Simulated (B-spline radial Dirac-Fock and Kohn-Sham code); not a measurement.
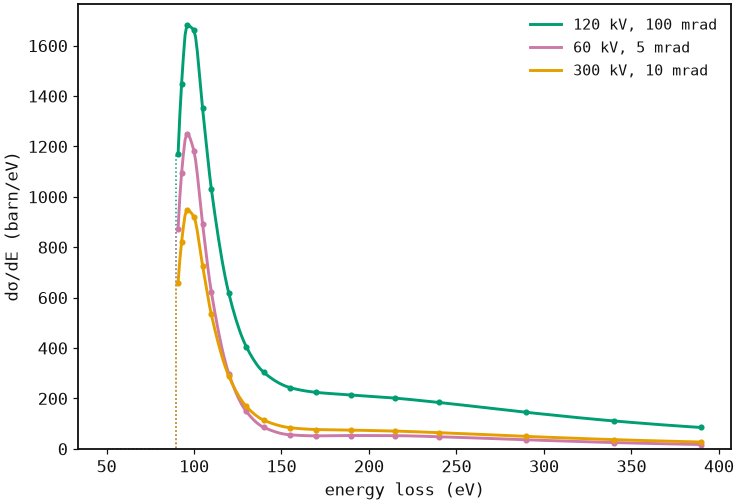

Energy-differential cross section of an inner-shell edge in electron energy loss, for the beam voltage and collection angle in the key. System: neutral barium, N5 (4d5/2) edge at 89.9 eV. Method: the first Born approximation on oscillator strengths in a Dirac–Hartree–Slater potential with a Latter tail, continuum alone (no white lines or fine structure) (computed with a radial B-spline solver).

**What partial cross section goes with a 100 eV window at 120 kV, 100 mrad?**

57200 barn.

**What shape has the edge at 120 kV, 100 mrad?**

A delayed maximum about 6.0 eV above the edge; the outgoing f wave must pass a centrifugal barrier.
